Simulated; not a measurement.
## Pd(111) + 3 layers Ir(111) / 4.0 Å vacuum / Pd(111): current against voltage

What do a few layers of another metal do to the tunnel current? Case: Pd(111) + 3 layers Ir(111) / 4.0 Å vacuum / Pd(111).

Main program and level: unnamed code; plane-wave DFT, PBE, PAW files; density and current solved under bias between two reservoirs (Landauer), atoms on ideal sites; PAW set soft_1.

## 1. Starting point

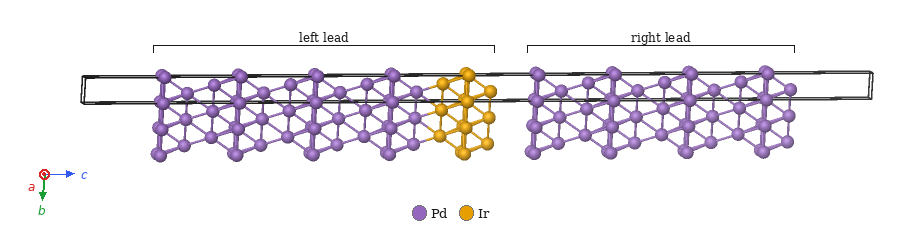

The cell as given, from the side, with the c axis across the page (palladium purple, iridium orange). 1×3×1 cells are drawn. Some periodic images of atoms are drawn too.

The cell holds 25 atoms: 22 Pd and 3 Ir. Cell: a = 2.751 Å, b = 2.751 Å, c = 69.437 Å, α = 90.0°, β = 90.0°, γ = 120.0°. It derives from Pd and Ir. Regions: left lead, 14 atoms (11 Pd and 3 Ir); right lead, 11 atoms (11 Pd). Vacuum lies along c.

## 2. Current against voltage

The density is solved on a 8×8 mesh with one point along the slab's normal, since vacuum closes the cell; the transmission takes a finer 18×18 mesh, because tunnelling weighs small parts of the zone. The current is taken at 300 K, and the energy step of 0.036 eV resolves that Fermi function; the density is filled with the wider smearing of 0.1 eV, which the coarser mesh needs. The outer part of each lead acts as a reservoir. Both signs of the bias are run because the two electrodes differ.

input.yaml reads:

```yaml
crystal:
  lattice:
    - [2.7505039575, 0.0, 0.0]
    - [-1.3752519787, 2.3820063004, 0.0]
    - [0.0, 0.0, 69.4374498658]
  atoms:
    - { symbol: Pd, position: [0.0, 0.0, 0.1008101538] }
    - { symbol: Pd, position: [0.3333333333, 0.6666666667, 0.1331526013] }
    - { symbol: Pd, position: [0.6666666667, 0.3333333333, 0.1654950488] }
    - { symbol: Pd, position: [0.0, 0.0, 0.1978374963] }
    - { symbol: Pd, position: [0.3333333333, 0.6666666667, 0.2301799438] }
    - { symbol: Pd, position: [0.6666666667, 0.3333333333, 0.2625223913] }
    - { symbol: Pd, position: [0.0, 0.0, 0.2948648388] }
    - { symbol: Pd, position: [0.3333333333, 0.6666666667, 0.3272072863] }
    - { symbol: Pd, position: [0.6666666667, 0.3333333333, 0.3595497338] }
    - { symbol: Pd, position: [0.0, 0.0, 0.3918921813] }
    - { symbol: Pd, position: [0.3333333333, 0.6666666667, 0.4242346288] }
    - { symbol: Ir, position: [0.6666666667, 0.3333333333, 0.4559565959] }
    - { symbol: Ir, position: [0.0, 0.0, 0.4870580824] }
    - { symbol: Ir, position: [0.3333333333, 0.6666666667, 0.518159569] }
    - { symbol: Pd, position: [0.0, 0.0, 0.5757653712] }
    - { symbol: Pd, position: [0.3333333333, 0.6666666667, 0.6081078187] }
    - { symbol: Pd, position: [0.6666666667, 0.3333333333, 0.6404502662] }
    - { symbol: Pd, position: [0.0, 0.0, 0.6727927137] }
    - { symbol: Pd, position: [0.3333333333, 0.6666666667, 0.7051351612] }
    - { symbol: Pd, position: [0.6666666667, 0.3333333333, 0.7374776087] }
    - { symbol: Pd, position: [0.0, 0.0, 0.7698200562] }
    - { symbol: Pd, position: [0.3333333333, 0.6666666667, 0.8021625037] }
    - { symbol: Pd, position: [0.6666666667, 0.3333333333, 0.8345049512] }
    - { symbol: Pd, position: [0.0, 0.0, 0.8668473987] }
    - { symbol: Pd, position: [0.3333333333, 0.6666666667, 0.8991898462] }
kpoints:
  mp_grid: { grid: [8, 8, 1] }
hamiltonian:
  xc: pbe
  pseudopotentials: { kind: paw, paw: { folder: soft_1 } }
scf:
  occupations: { method: fermi_dirac, width: 0.1 }
  max_iter: 80
output:
  current_voltage:
    leads: [[4, 5], [18, 19]]
    bias: [0.5, -0.5, 1.0, -1.0]
    kmesh: [18, 18]
    de: 0.036
    electrode_ends: [13, 14]
  write_potential: true
  write_density: true
  volumetric_format: npy
  elf: true
```

Started as:

```sh
> dft run input.yaml --threads 4 --pin off --max-ram 15360MiB --backend cpu --events-out ev --progress --plain --runs-dir out
```

Numbers of over 12 decimals in the logs are rounded to 6 here.

The log of the run:

```text
Engine: dft, aarch64-unknown-linux-gnu
Pseudopotentials: kind: paw
Pseudopotential: Pd, paw, valence charge 18, recommended cutoff 420 eV (normal), soft_1/Pd.paw
Pseudopotential: Ir, paw, valence charge 17, recommended cutoff 420 eV (normal), soft_1/Ir.paw
Functional definition: PBE
  parameter kappa = 0.804
  parameter beta = 0.066725
  exchange = pbe_x(kappa = kappa, mu = beta*pi^2/3)
  correlation = pbe_c(beta = beta)
Crystal: 25 atoms, lattice volume = 454.935 Å³
Basis set: ecut = 420 eV, 8915 PW (Γ)
Bands: 269, of which v1, the nominal top of the filled ones, is band 224 counted from 1 (223 counted from 0)
Symmetry: 6 space group operations
Space group: P3m1 (ITA 156), of the structure as read, at distance tolerance 7.7e-5 Å
k-points: 10 of 64 (time reversal used)
Non-local potential: Pd, projectors of the file, l = 0: 2, l = 1: 2, l = 2: 2, l = 3: 1
Non-local potential: Ir, projectors of the file, l = 0: 3, l = 1: 2, l = 2: 2, l = 3: 1
PAW form: soft (Blöchl's): semilocal exchange-correlation on the pseudo side does not see the compensation charge
PAW one-centre angular grid: Pd, 590 points (default); XC on 64 Gauss nodes
PAW one-centre angular grid: Ir, 590 points (default); XC on 64 Gauss nodes
Initial wavefunctions: pseudopotential atomic-orbital guess
Functional: x = pbe(κ = 0.804, μ = 0.219515), c = pbe(β = 0.066725)
SCF iter   1: F=—  HF=-189252.701034 eV  |F-HF|=—  |Δ(HF+E_count)|=         —  Δρ=1.81e-1  dr2=4.28e3  ethr=3.10e-3  ⟨swp⟩=5.9  Hψ=9913  notcnv=0  defer=80
preconditioner: auto → LDOS  [metal: Δε(μ)=0.004 eV  Ē_g=7.682 eV  σ=0.100 eV  W_gap=0.01  n_scr=150 (ndim 8)  ℏωp=27.4 eV  f_vac=0.180  D(μ)=45.87/eV (n_scr^D=544)  β→1.0]
SCF iter   2: F=—  HF=-189311.614274 eV  |F-HF|=—  |Δ(HF+E_count)|=    5.89e1  Δρ=2.80e-1  dr2=1.98e4  ethr=3.10e-3  ⟨swp⟩=3.6  Hψ=7088  notcnv=0  defer=189  recentre
SCF iter   3: F=—  HF=-189218.865214 eV  |F-HF|=—  |Δ(HF+E_count)|=    9.27e1  Δρ=9.42e-2  dr2=1.71e3  ethr=3.10e-3  ⟨swp⟩=3.3  Hψ=6530  notcnv=0  defer=237
SCF iter   4: F=—  HF=-189212.598388 eV  |F-HF|=—  |Δ(HF+E_count)|=    6.27e0  Δρ=2.44e-2  dr2=6.15e1  ethr=3.10e-3  ⟨swp⟩=2.4  Hψ=3241  notcnv=0  defer=204
SCF iter   5: F=—  HF=-189212.376640 eV  |F-HF|=—  |Δ(HF+E_count)|=   2.22e-1  Δρ=1.20e-2  dr2=2.22e0  ethr=3.10e-3  ⟨swp⟩=2.0  Hψ=4844  notcnv=0  defer=209
SCF iter   6: F=—  HF=-189212.225176 eV  |F-HF|=—  |Δ(HF+E_count)|=   1.51e-1  Δρ=5.03e-3  dr2=3.29e0  ethr=4.97e-4  ⟨swp⟩=2.2  Hψ=4167  notcnv=0  defer=214
SCF iter   7: F=—  HF=-189212.207462 eV  |F-HF|=—  |Δ(HF+E_count)|=   1.77e-2  Δρ=1.80e-3  dr2=1.51e-1  ethr=4.97e-4  ⟨swp⟩=1.7  Hψ=3073  notcnv=0  defer=207
SCF iter   8: F=—  HF=-189212.204939 eV  |F-HF|=—  |Δ(HF+E_count)|=   2.52e-3  Δρ=9.09e-4  dr2=9.21e-2  ethr=3.37e-5  ⟨swp⟩=2.0  Hψ=3505  notcnv=0  defer=207
SCF iter   9: F=—  HF=-189212.204747 eV  |F-HF|=—  |Δ(HF+E_count)|=   1.91e-4  Δρ=3.31e-4  dr2=5.47e-3  ethr=2.06e-5  ⟨swp⟩=1.8  Hψ=2541  notcnv=0  defer=207
SCF iter  10: F=—  HF=-189212.204675 eV  |F-HF|=—  |Δ(HF+E_count)|=   7.25e-5  Δρ=2.00e-4  dr2=4.22e-3  ethr=1.22e-6  ⟨swp⟩=2.0  Hψ=3388  notcnv=0  defer=207
SCF iter  11: F=—  HF=-189212.204652 eV  |F-HF|=—  |Δ(HF+E_count)|=   2.24e-5  Δρ=7.57e-5  dr2=1.01e-4  ethr=9.45e-7  ⟨swp⟩=1.0  Hψ=2483  notcnv=0  defer=207
SCF iter  12: F=—  HF=-189212.204670 eV  |F-HF|=—  |Δ(HF+E_count)|=   1.80e-5  Δρ=3.27e-5  dr2=1.62e-5  ethr=2.27e-8  ⟨swp⟩=2.2  Hψ=3523  notcnv=0  defer=207
SCF iter  13: F=—  HF=-189212.205035 eV  |F-HF|=—  |Δ(HF+E_count)|=   3.65e-4  Δρ=1.34e-5  dr2=2.88e-6  ethr=3.62e-9  ⟨swp⟩=2.0  Hψ=3413  notcnv=0  defer=207
SCF iter  14: F=—  HF=-189212.205035 eV  |F-HF|=—  |Δ(HF+E_count)|=   9.04e-8  Δρ=5.63e-6  dr2=6.40e-7  ethr=6.45e-10  ⟨swp⟩=1.6  Hψ=2748  notcnv=0  defer=207
SCF iter  15: F=—  HF=-189212.205035 eV  |F-HF|=—  |Δ(HF+E_count)|=   1.08e-8  Δρ=2.65e-6  dr2=1.55e-7  ethr=1.43e-10  ⟨swp⟩=1.8  Hψ=3418  notcnv=0  defer=207
SCF iter  16: F=-189212.205035 eV  HF=-189212.205035 eV  |F-HF|=1.25e-8  |Δ(HF+E_count)|=   2.30e-9  Δρ=7.56e-7  dr2=1.24e-8  ethr=2.24e-11  ⟨swp⟩=12.9  Hψ=9821  notcnv=0
SCF 1 converged in 16 iterations: F = -189212.205035 eV  dr2 = 1.24e-8
  greatest PAW one-centre occupation: 1.000 electrons in one spin orbital (limit 2), on the Ir atom at site 11 (counted from 0), in its partial waves of l = 0
bias +0 V, iteration  1: dr2 2.70e-1 eV, mean Fermi level 15.4441 eV
bias +0 V, iteration  2: dr2 7.22e-3 eV, mean Fermi level 15.4426 eV
bias +0 V, iteration  3: dr2 2.93e-3 eV, mean Fermi level 15.4463 eV
bias +0 V, iteration  4: dr2 3.51e-4 eV, mean Fermi level 15.4444 eV
bias +0 V, iteration  5: dr2 4.33e-5 eV, mean Fermi level 15.4448 eV
bias +0 V, iteration  6: dr2 9.58e-6 eV, mean Fermi level 15.4450 eV
bias +0 V, iteration  7: dr2 1.93e-6 eV, mean Fermi level 15.4449 eV
bias +0 V, iteration  8: dr2 3.22e-7 eV, mean Fermi level 15.4448 eV
bias +0 V, iteration  9: dr2 3.09e-8 eV, mean Fermi level 15.4449 eV
bias +0.5 V, iteration  1: dr2 2.73e3 eV, mean Fermi level 15.4707 eV
bias +0.5 V, iteration  2: dr2 5.56e2 eV, mean Fermi level 15.4258 eV
bias +0.5 V, iteration  3: dr2 8.35e0 eV, mean Fermi level 15.4301 eV
bias +0.5 V, iteration  4: dr2 4.91e-1 eV, mean Fermi level 15.4254 eV
bias +0.5 V, iteration  5: dr2 1.22e-2 eV, mean Fermi level 15.4240 eV
bias +0.5 V, iteration  6: dr2 3.09e-3 eV, mean Fermi level 15.4240 eV
bias +0.5 V, iteration  7: dr2 2.68e-3 eV, mean Fermi level 15.4243 eV
bias +0.5 V, iteration  8: dr2 5.05e-4 eV, mean Fermi level 15.4241 eV
bias +0.5 V, iteration  9: dr2 8.15e-5 eV, mean Fermi level 15.4239 eV
bias +0.5 V, iteration 10: dr2 2.91e-5 eV, mean Fermi level 15.4240 eV
bias +0.5 V, iteration 11: dr2 1.12e-5 eV, mean Fermi level 15.4240 eV
bias +0.5 V, iteration 12: dr2 3.81e-7 eV, mean Fermi level 15.4240 eV
bias +0.5 V, iteration 13: dr2 1.34e-7 eV, mean Fermi level 15.4240 eV
bias +0.5 V, iteration 14: dr2 1.19e-7 eV, mean Fermi level 15.4240 eV
bias +0.5 V, iteration 15: dr2 5.71e-8 eV, mean Fermi level 15.4240 eV
bias -0.5 V, iteration  1: dr2 3.06e0 eV, mean Fermi level 15.4643 eV
bias -0.5 V, iteration  2: dr2 2.03e-1 eV, mean Fermi level 15.4658 eV
bias -0.5 V, iteration  3: dr2 6.94e-2 eV, mean Fermi level 15.4621 eV
bias -0.5 V, iteration  4: dr2 1.76e-3 eV, mean Fermi level 15.4636 eV
bias -0.5 V, iteration  5: dr2 3.13e-4 eV, mean Fermi level 15.4636 eV
bias -0.5 V, iteration  6: dr2 4.94e-4 eV, mean Fermi level 15.4646 eV
bias -0.5 V, iteration  7: dr2 7.90e-6 eV, mean Fermi level 15.4641 eV
bias -0.5 V, iteration  8: dr2 5.09e-6 eV, mean Fermi level 15.4640 eV
bias -0.5 V, iteration  9: dr2 4.64e-7 eV, mean Fermi level 15.4640 eV
bias -0.5 V, iteration 10: dr2 2.50e-7 eV, mean Fermi level 15.4640 eV
bias -0.5 V, iteration 11: dr2 3.44e-8 eV, mean Fermi level 15.4640 eV
bias +1 V, iteration  1: dr2 1.27e1 eV, mean Fermi level 15.4135 eV
bias +1 V, iteration  2: dr2 1.77e2 eV, mean Fermi level 15.3847 eV
bias +1 V, iteration  3: dr2 2.98e0 eV, mean Fermi level 15.4041 eV
bias +1 V, iteration  4: dr2 3.40e0 eV, mean Fermi level 15.4032 eV
bias +1 V, iteration  5: dr2 7.73e-1 eV, mean Fermi level 15.4040 eV
bias +1 V, iteration  6: dr2 6.98e-2 eV, mean Fermi level 15.4051 eV
bias +1 V, iteration  7: dr2 1.42e-2 eV, mean Fermi level 15.4045 eV
bias +1 V, iteration  8: dr2 3.51e-2 eV, mean Fermi level 15.4044 eV
bias +1 V, iteration  9: dr2 6.38e-3 eV, mean Fermi level 15.4055 eV
bias +1 V, iteration 10: dr2 3.37e-4 eV, mean Fermi level 15.4050 eV
bias +1 V, iteration 11: dr2 2.52e-3 eV, mean Fermi level 15.4046 eV
bias +1 V, iteration 12: dr2 1.39e-3 eV, mean Fermi level 15.4046 eV
bias +1 V, iteration 13: dr2 1.60e-4 eV, mean Fermi level 15.4046 eV
bias +1 V, iteration 14: dr2 2.07e-4 eV, mean Fermi level 15.4048 eV
bias +1 V, iteration 15: dr2 1.29e-4 eV, mean Fermi level 15.4048 eV
bias +1 V, iteration 16: dr2 2.69e-5 eV, mean Fermi level 15.4048 eV
bias +1 V, iteration 17: dr2 3.30e-6 eV, mean Fermi level 15.4048 eV
bias +1 V, iteration 18: dr2 1.85e-6 eV, mean Fermi level 15.4048 eV
bias +1 V, iteration 19: dr2 1.74e-6 eV, mean Fermi level 15.4048 eV
bias +1 V, iteration 20: dr2 3.04e-7 eV, mean Fermi level 15.4048 eV
bias +1 V, iteration 21: dr2 2.34e-7 eV, mean Fermi level 15.4048 eV
bias +1 V, iteration 22: dr2 1.85e-7 eV, mean Fermi level 15.4048 eV
bias +1 V, iteration 23: dr2 1.60e-7 eV, mean Fermi level 15.4048 eV
bias +1 V, iteration 24: dr2 5.84e-8 eV, mean Fermi level 15.4048 eV
bias -1 V, iteration  1: dr2 9.50e0 eV, mean Fermi level 15.4859 eV
bias -1 V, iteration  2: dr2 5.24e0 eV, mean Fermi level 15.4904 eV
bias -1 V, iteration  3: dr2 2.01e1 eV, mean Fermi level 15.4751 eV
bias -1 V, iteration  4: dr2 3.55e0 eV, mean Fermi level 15.4850 eV
bias -1 V, iteration  5: dr2 3.72e-1 eV, mean Fermi level 15.4747 eV
bias -1 V, iteration  6: dr2 8.06e-1 eV, mean Fermi level 15.4806 eV
bias -1 V, iteration  7: dr2 2.22e-1 eV, mean Fermi level 15.4819 eV
bias -1 V, iteration  8: dr2 1.71e-2 eV, mean Fermi level 15.4822 eV
bias -1 V, iteration  9: dr2 3.11e-2 eV, mean Fermi level 15.4818 eV
bias -1 V, iteration 10: dr2 2.01e-3 eV, mean Fermi level 15.4821 eV
bias -1 V, iteration 11: dr2 2.47e-3 eV, mean Fermi level 15.4825 eV
bias -1 V, iteration 12: dr2 5.16e-4 eV, mean Fermi level 15.4823 eV
bias -1 V, iteration 13: dr2 6.38e-4 eV, mean Fermi level 15.4821 eV
bias -1 V, iteration 14: dr2 4.87e-4 eV, mean Fermi level 15.4820 eV
bias -1 V, iteration 15: dr2 2.27e-4 eV, mean Fermi level 15.4820 eV
bias -1 V, iteration 16: dr2 9.93e-5 eV, mean Fermi level 15.4820 eV
bias -1 V, iteration 17: dr2 4.00e-5 eV, mean Fermi level 15.4821 eV
bias -1 V, iteration 18: dr2 7.11e-6 eV, mean Fermi level 15.4821 eV
bias -1 V, iteration 19: dr2 4.10e-6 eV, mean Fermi level 15.4821 eV
bias -1 V, iteration 20: dr2 2.64e-6 eV, mean Fermi level 15.4821 eV
bias -1 V, iteration 21: dr2 6.14e-7 eV, mean Fermi level 15.4821 eV
bias -1 V, iteration 22: dr2 7.58e-7 eV, mean Fermi level 15.4821 eV
bias -1 V, iteration 23: dr2 1.81e-7 eV, mean Fermi level 15.4821 eV
bias -1 V, iteration 24: dr2 2.72e-7 eV, mean Fermi level 15.4821 eV
bias -1 V, iteration 25: dr2 3.47e-8 eV, mean Fermi level 15.4821 eV
transmission: 160 of 1591 steps passed
transmission: 319 of 1591 steps passed
[...]
transmission: 1665 of 1665 steps passed
WARN: The output density's exchange-correlation potential varies sharply where the density is thin. Do not read a vacuum level from v_tot or v_xc, or from such a field of the output density. On a cell that repeats whose density bears no net charge and no dipole along the vacuum's axis use v_es (v_loc + v_h of the components); under efield.dipole_correction with no amplitude use v_es + v_field, which holds any externa [...]
SCF converged after 16 iterations
Free energy (F): -189212.205035 eV
Harris-Foulkes:  -189212.205035 eV  (|F-HF|=1.25e-8)
Internal energy: -189210.739232 eV  (E = F + TS)
E sigma→0 (E₀):  -189211.472134 eV
Entropy (-TS):   -1.465803 eV (-58.632 meV/atom)
Fermi energy:    15.439956 eV
--- Per-component energies (eV) ---
  E_band       = -5499.622548
  E_kinetic    = 11491.823769
  E_local      = -844481.134515  (includes V_loc(G=0)·N_el)
  E_nonlocal   = 8726.046103
  E_hartree    = 416807.490558
  E_xc         = -3737.747847
  E_vxc        = -4623.456787  (∫ρ·V_xc dr)
  E_paw        = -111634.738149  (= ΣΔE_a)
  E_vpaw       = -10227.823663  (= ΣTr[D̂ρ^β])
  E_aug_tail   = 0.006382  (compensation charges beyond the density's cutoff)
  E_ewald      = 333617.514466
  E_smearing   = -1.465803  (= −TS)
  E_closure    = -0.000000  (closes the sum)
  Σ components = -189212.205035   (vs F -189212.205035, Δ=0.00e0)
--- Band table (eV; the first three rows and the last of 10) ---
  k-point 0: bands = [... 220 lower, 14.5460, 14.5460, 14.6506, 14.6941, 14.6941, 14.7763, 14.7763, 14.9352, ... 41 higher]
  k-point 1: bands = [... 220 lower, 14.4001, 14.4285, 14.5082, 14.5432, 14.5977, 14.6397, 14.7161, 14.8155, ... 41 higher]
  k-point 2: bands = [... 220 lower, 14.6442, 14.6470, 14.7389, 14.7609, 14.7683, 14.8922, 14.9419, 14.9768, ... 41 higher]
  k-point 9: bands = [... 220 lower, 15.3852, 15.3925, 15.6110, 15.8065, 16.1158, 20.0171, 20.2407, 20.2601, ... 41 higher]
--- Current–voltage curve ---
  leads      : [4, 5] from 7.00 to 29.46 and [18, 19] from 39.98 to 62.44 Å, reservoirs outside 21.29 and 48.15
  electrodes : end at 35.98 and 39.98 Å
  density    : 302 bands, filled at a thermal energy of 1.000e-1 eV; current at 300 K
  bias (V)   current (A)   every other point   every other energy   edges, levels   drop (V)   electrons moved   misfit (meV)   iterations
        +0      0.0000e0            0.0000e0             0.0000e0        0.0000e0     +0.000            0.00e0           32.1   9
      +0.5     8.2892e-6           8.1568e-6            8.3010e-6       2.6373e-8     +0.463           8.58e-3           31.5   15
      -0.5    -9.8429e-6          -1.0187e-5           -9.8778e-6       1.4904e-7     -0.450          -6.85e-3           33.9   11
        +1     1.6670e-5           1.7206e-5            1.6667e-5       1.0201e-8     +0.927           1.67e-2           30.8   24
        -1    -1.7861e-5          -1.8009e-5           -1.7898e-5       1.3237e-8     -0.896          -1.02e-2           37.1   25
  At 0 V the conductance is 1.8070e-5 S, 2.7581e14 S/m².
```

Wall time 22 min (4 threads of Arm Neoverse V1, shared host); peak memory 3.6 GiB.

This step gave:

```
free energy                               : -189212.2050 eV
energy at zero smearing                   : -189211.4721 eV
Fermi energy                              : 15.44 eV
conductance at 0 V                        : 2.76e14 S/m²
conductance at 0 V per cell               : 0.2332 G₀
current at 0.5 V                          : 8.29e-6 A
voltage drop at 0.5 V                     : 0.4633 V
current at -0.5 V                         : -9.84e-6 A
voltage drop at -0.5 V                    : -0.4497 V
current at 1 V                            : 1.67e-5 A
voltage drop at 1 V                       : 0.9275 V
current at -1 V                           : -1.79e-5 A
voltage drop at -1 V                      : -0.8962 V
cell area                                 : 6.552 Å²
I/V at the lowest positive bias, per cell : 0.2140 G₀
```

Cell area 6.552 Å². The current through one cell, I by bias:

| bias (V) | current through one cell, I (μA) |
| --- | --- |
| -1.000 | -17.9 |
| -0.500 | -9.84 |
| 0.000 | 0 |
| 0.500 | 8.29 |
| 1.000 | 16.7 |

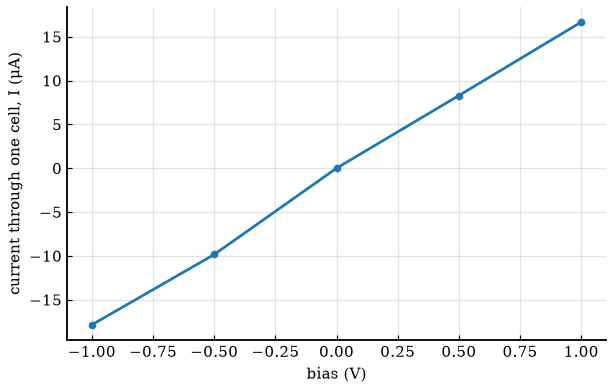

Current through one cell, I against bias.

Curves for up to five of the biases; the window between the two Fermi levels is ±V/2. Transmission per spin, zone mean against energy, zero at the mean Fermi level; read off at these points:

| energy (eV) | 0 V | 0.5 V | -0.5 V | 1 V | -1 V |
| --- | --- | --- | --- | --- | --- |
| -0.72 | - | - | - | 0.397 | 0.290 |
| -0.70 | - | - | - | 0.390 | 0.283 |
| -0.60 | - | - | - | 0.333 | 0.326 |
| -0.50 | - | 0.299 | 0.358 | 0.292 | 0.279 |
| -0.40 | - | 0.265 | 0.325 | 0.248 | 0.280 |
| -0.30 | - | 0.291 | 0.258 | 0.211 | 0.313 |
| -0.29 | - | 0.293 | 0.259 | 0.206 | 0.293 |
| -0.20 | 0.294 | 0.270 | 0.295 | 0.179 | 0.188 |
| -0.10 | 0.251 | 0.227 | 0.350 | 0.209 | 0.203 |
| 0.00 | 0.224 | 0.186 | 0.228 | 0.221 | 0.249 |
| 0.07 | 0.245 | 0.193 | 0.193 | 0.225 | 0.252 |
| 0.10 | 0.240 | 0.193 | 0.196 | 0.227 | 0.241 |
| 0.20 | 0.188 | 0.191 | 0.228 | 0.202 | 0.222 |
| 0.29 | - | 0.217 | 0.217 | 0.214 | 0.171 |
| 0.30 | - | 0.217 | 0.213 | 0.210 | 0.169 |
| 0.40 | - | 0.182 | 0.172 | 0.195 | 0.166 |
| 0.50 | - | 0.197 | 0.155 | 0.225 | 0.175 |
| 0.60 | - | - | - | 0.196 | 0.161 |
| 0.70 | - | - | - | 0.196 | 0.170 |

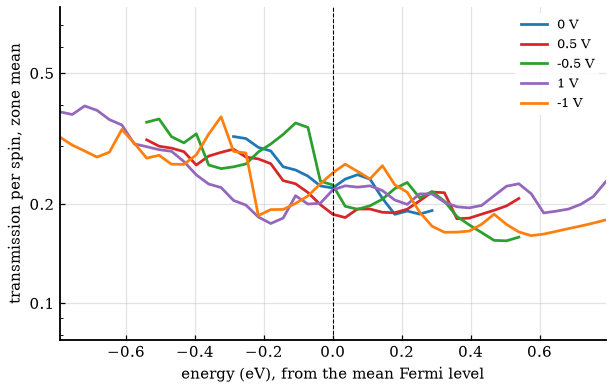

Transmission per spin, zone mean, plotted against energy.

(Part 1 of 2 ends here.)

[Logs are printed without paths, hosts, clocks, repeated set-up lines and the standing remarks that a program may print on its own settings, such as how far it seeks lower states.]

[Hosts, paths, dates, database ids (printed as entryN), source tags and the programs' standing remarks are cut or masked in the printed files.]
